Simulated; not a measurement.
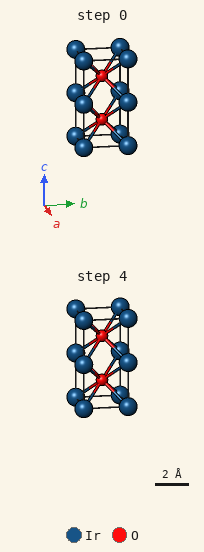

The structure of crystalline IrO (built on the CsCl (B2) type) before (top) and after (bottom) a relaxation, at one scale.

A ball-and-stick model of the cell of the calculation, seen slightly off an axis.

Case: antiferromagnetic, doubled cell, propagation vector (0, 0, 1/2).

Computed with DFT r2SCAN, scalar-relativistic, plane waves, PAW. (plane-wave cutoff 500 eV; k-point mesh 16 × 16 × 8; occupations gaussian; smearing width 0.1 eV; collinear spin; cell and atoms relaxed; force threshold 0.01 eV/Å; at most 60 steps)

> Summarise the run.

Over 3 accepted moves (4 points after the start) the energy falls by 4.7 meV per atom. Pressure: 5.40 GPa at the start and 0.01 GPa at the end. At 1 point the geometry stayed and the basis and grid were re-selected for the new cell (energy shift of 0.3 meV per atom at most each time). The atoms keep their places relative to the cell (all moves are under 0.005 Å). The volume changes by +2.4 %, with a = b 2.786 → 2.795 Å (+0.3 %), c 5.572 → 5.668 Å (+1.7 %). Some distances before and after: Ir–Ir 2.786 → 2.834 Å, Ir–O 2.413 → 2.432 Å, Ir–Ir 2.786 → 2.795 Å. Within 0.06 Å the space group is Pm-3m at the start and Pm-3m at the end; at a tighter tolerance it can be lower. Cost: 6.7 min on 1 thread of Oxide Virtual Turin-like Processor (Zen 5) (shared host), peak memory 0.94 GiB.
